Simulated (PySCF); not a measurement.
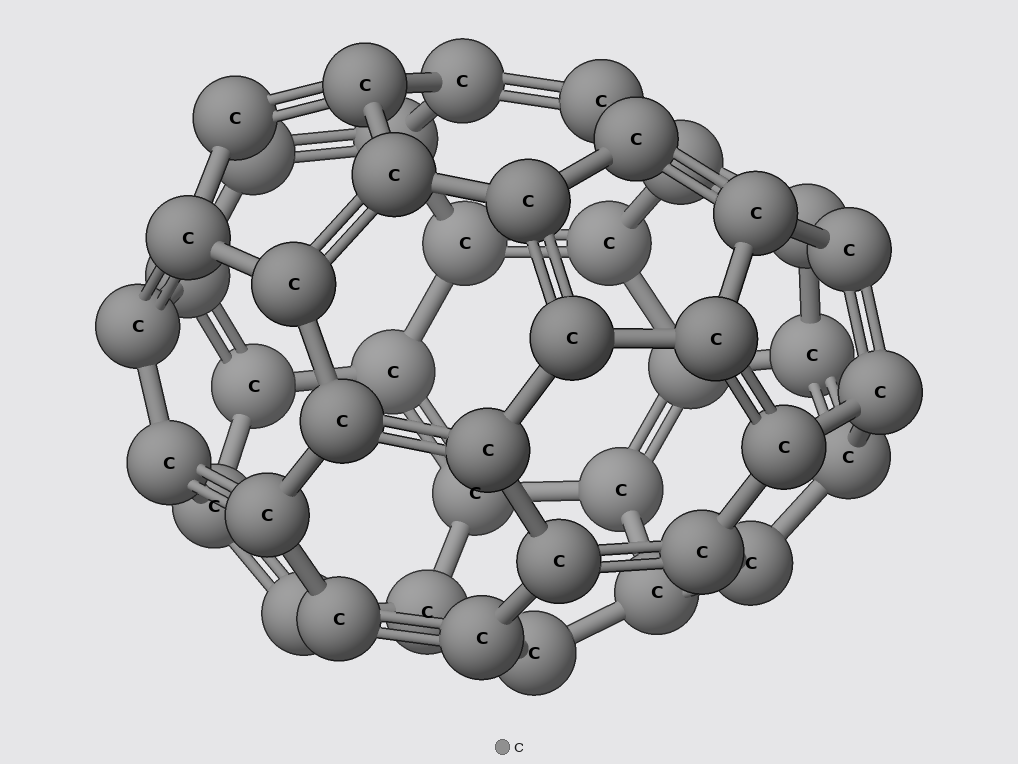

The geometry was computed by an optimisation with GFN2-xTB. No frequency run is at hand to confirm it as a minimum. Method: PBE0/def2-SVP, gas phase (PySCF 2.14.0). Excitations: vertical, linear response.

Predict the main results.

The species is C44 (`c12c3c4c5c1c1c6c7c8c9c%10c%11c%12c%13c%14c%15c%12c%12c%16c%15c%15c%14c%14c(c5c6c8c%14c%13%10)c4c%15c4c3c3c2c1c1c7c9c%11c%12c1c3c%164`).
- dipole moment: 1.51 D
- HOMO energy (Kohn–Sham orbital): −5.98 eV
- LUMO energy (Kohn–Sham orbital): −4.50 eV
- HOMO–LUMO gap: 1.48 eV
- mean static polarisability: 387.8 bohr³
- lowest vertical singlet excitation: 0.67 eV
- its oscillator strength: 0.001

The TDDFT PBE0/def2-SVP run behind this (44 atoms in its input) took 2.6 min of wall time on 4 threads of Intel Xeon Platinum 8488C, with a peak memory of 3 GiB. The host was shared, so the time is rough.
